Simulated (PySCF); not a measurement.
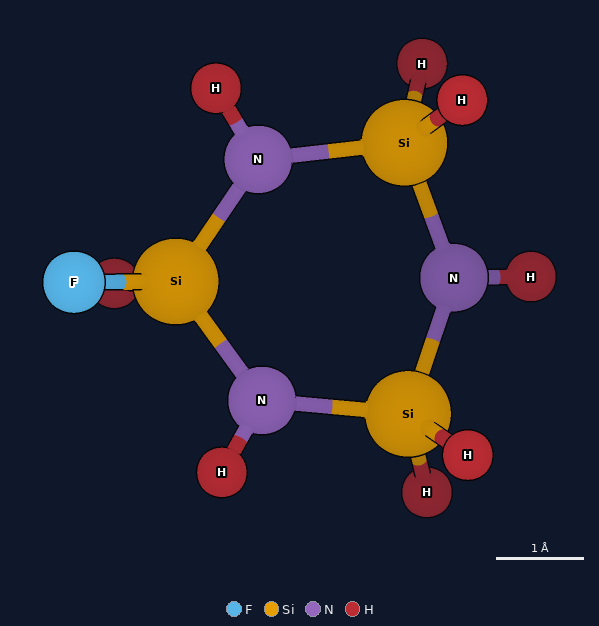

The structure as given in the input (ball-and-stick view, seen at a tilt). Bond lengths as drawn: F–Si 1.62 Å, H–N 1.00 to 1.01 Å, H–Si 1.46 to 1.47 Å and N–Si 1.71 to 1.73 Å.

# Excited-state calculation, with input and output: Si3N3H8F

Si3N3H8F, computed with TDDFT PBE0/def2-SVPD, vertical, gas phase, core orbitals frozen in the response (PySCF 2.14.0).

The geometry comes from this level: GFN2-xTB.

### The input
```
{"job": {"kind": "uv", "xc": "PBE0", "basis": "def2-SVPD", "nstates": 6, "ntriplets": 2}, "charge": 0, "multiplicity": 1}
F     -1.870234    -2.008568     1.487915
Si    -1.206367    -1.224571     0.240405
N      0.484098    -1.505277     0.295937
Si     1.727480    -0.458188    -0.288331
N      0.943658     1.014923    -0.735131
Si    -0.463928     1.748232    -0.053380
N     -1.471421     0.451810     0.482530
H     -1.870668    -1.774247    -0.934035
H      0.778112    -2.408819     0.623215
H      2.345871    -0.993285    -1.509777
H      2.712805    -0.280323     0.788804
H      1.493877     1.624739    -1.314754
H     -0.161051     2.604193     1.103318
H     -1.111190     2.505503    -1.133614
H     -2.335456     0.711868     0.924985
```

The first line tells a small driver script what to run in PySCF; the rest is the geometry in Å.

Hardware: 1 CPU thread, shared host.

Launch command:
```bash
OMP_NUM_THREADS=1 python <driver script> task.json out
```

### What the program printed
```
coarse grid: 14104 points
cycle   1  E = -1136.2620784636  dE =  7.703e-01  |g| = 8.009e-01  |ddm| = 5.468e+00
cycle   2  E = -1136.1298341124  dE =  1.322e-01  |g| = 1.134e+00  |ddm| = 2.082e+00
cycle   3  E = -1136.3886618812  dE = -2.588e-01  |g| = 5.286e-02  |ddm| = 1.319e+00
cycle   4  E = -1136.3892531266  dE = -5.912e-04  |g| = 2.205e-02  |ddm| = 1.309e-01
cycle   5  E = -1136.3893435959  dE = -9.047e-05  |g| = 8.353e-03  |ddm| = 3.158e-02
cycle   6  E = -1136.3893590128  dE = -1.542e-05  |g| = 1.456e-03  |ddm| = 1.220e-02
cycle   7  E = -1136.3893595596  dE = -5.469e-07  |g| = 2.407e-04  |ddm| = 3.475e-03
final grid: 123336 points
cycle   8  E = -1136.5164993006  dE = -1.363e-05  |g| = 7.595e-03  |ddm| = 8.435e-02
cycle   9  E = -1136.5164845077  dE =  1.479e-05  |g| = 1.120e-02  |ddm| = 1.973e-02
cycle  10  E = -1136.5165119089  dE = -2.740e-05  |g| = 4.052e-04  |ddm| = 1.263e-02
cycle  11  E = -1136.5165119388  dE = -2.988e-08  |g| = 1.615e-04  |ddm| = 1.038e-03
cycle  12  E = -1136.5165119429  dE = -4.099e-09  |g| = 4.867e-05  |ddm| = 2.097e-04
cycle  13  E = -1136.5165119434  dE = -4.982e-10  |g| = 6.035e-06  |ddm| = 1.164e-04
```

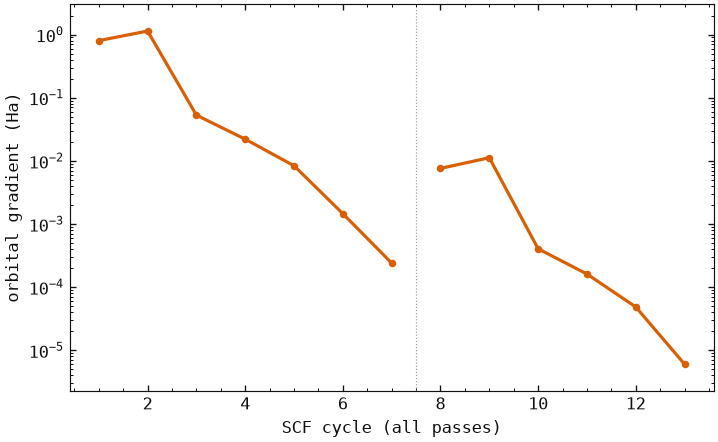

Convergence of the self-consistent field: orbital gradient against the SCF cycle. The dotted line marks the change from a coarse to the final integration grid. The first 7 cycles use a coarse grid, the final grid takes over at cycle 8, and the field converges after 13 cycles in all.

```
converged SCF energy = -1136.5165119434

Static polarisability (au): isotropic 90.442, principal 79.107 95.266 96.951

Singlet excitations
state   eV       nm        f      main configurations
  1   6.2735    197.6   0.00152   H->L 0.94
  2   6.4851    191.2   0.00344   H-1->L 0.91
  3   6.6020    187.8   0.00021   H-1->L+1 0.81, H->L+2 0.10
  4   6.6437    186.6   0.00540   H->L+1 0.81, H-1->L+2 0.15
  5   6.9255    179.0   0.03334   H-2->L 0.73, H-1->L+2 0.15
  6   7.0098    176.9   0.00490   H->L+2 0.57, H-2->L+1 0.10, H-1->L+2 0.09

Triplet excitations (Tamm-Dancoff, eV): 5.9820 6.2736
```

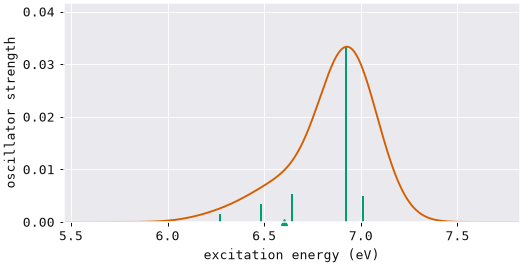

Computed excitations as sticks (degenerate states added up, dark ones marked on the axis), with a Gaussian envelope of 0.35 eV full width at half maximum, scaled to the tallest. Of the 6 states the lowest lies at 6.27 eV (f = 0.002); the strongest line is at 6.93 eV, or 179 nm (f = 0.033).

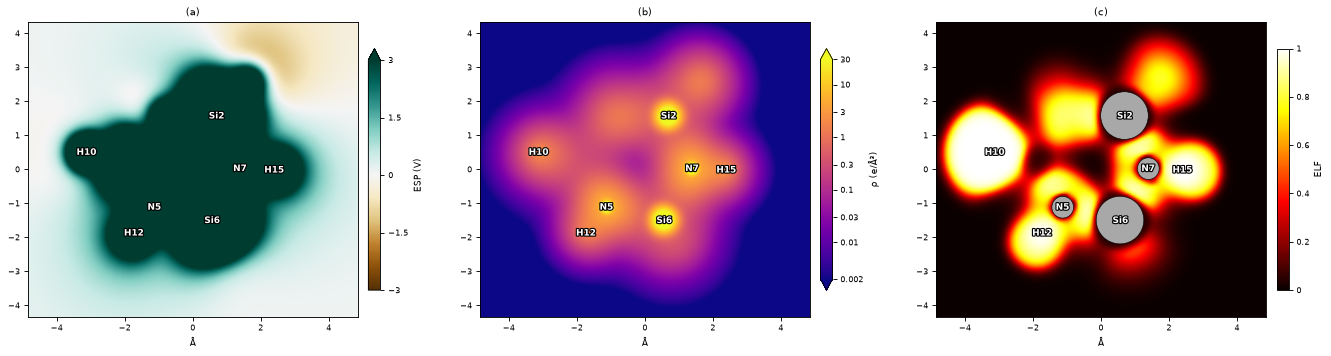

(a) electrostatic potential; (b) total electron density; (c) ELF on the plane of atoms Si6, N7 and H15. Grey discs, where drawn, cover atomic cores. The section cuts through Si, N and H sites. Si–N (1.71 Å): ρ is about 1.1 e/Å³ halfway; the ELF peaks at about 0.90 between the atoms, which marks a polar covalent bond. N–H (1.01 Å): ρ is about 2.8 e/Å³ halfway, with its minimum of 2.3 e/Å³ about 0.8 Å from N; the ELF climbs to about 1 towards the hydrogen, as it does in any bond to H (a covalent bond by its length).

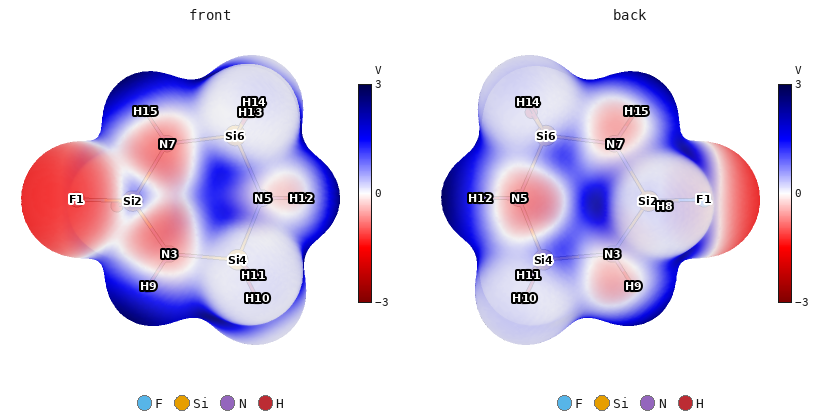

The electrostatic potential painted on the density surface at 0.004 e/bohr³, seen face on and from behind; the colour scale runs from red (negative) to blue (positive). Its dipole moment is 1.72 D.

### Key numbers

- outcome: converged
- total energy: −1136.516512 hartree
- HOMO: −7.51 eV
- LUMO: 0.09 eV
- dipole moment: 1.72 D
- mean polarisability: 90.44 a.u.
- lowest singlet excitation: 6.27 eV
- wall time: 57 s
- peak memory: 0.9 GiB

Hardware: one thread of Arm Neoverse V1. The machine was shared with other jobs.
